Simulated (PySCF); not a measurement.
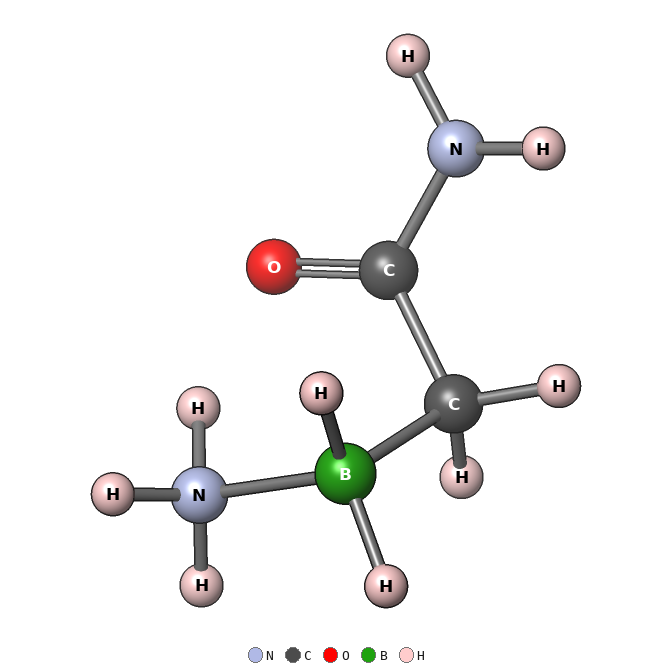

The computed structure is the end point of a GFN2-xTB optimisation. No frequency run is at hand to confirm it as a minimum. Level of theory: PBE0/def2-SVPD, gas phase (PySCF 2.14.0). Excitations: vertical, linear response.

Predict the main results.

The species is C2H9BN2O (`NC(=O)C[BH2-][NH3+]`).
- dipole moment: 0.64 D
- HOMO energy (Kohn–Sham orbital): −7.24 eV
- LUMO energy (Kohn–Sham orbital): 0.29 eV
- HOMO–LUMO gap: 7.53 eV
- mean static polarisability: 64.0 bohr³
- lowest vertical singlet excitation: 5.97 eV
- its oscillator strength: 0.012
- brightest of the 8 lowest singlets: 7.45 eV
- its oscillator strength: 0.18

The geometry is semi-empirical. Around B such bond lengths and angles can be off by a tenth of an ångström or more and by several degrees, and values that hang on the shape move with them.

Cost: the TDDFT PBE0/def2-SVPD run behind this (15 atoms in its input) took 49 s on one thread of Arm Neoverse N1, with a peak memory of 0.77 GiB. The host was shared with other jobs.
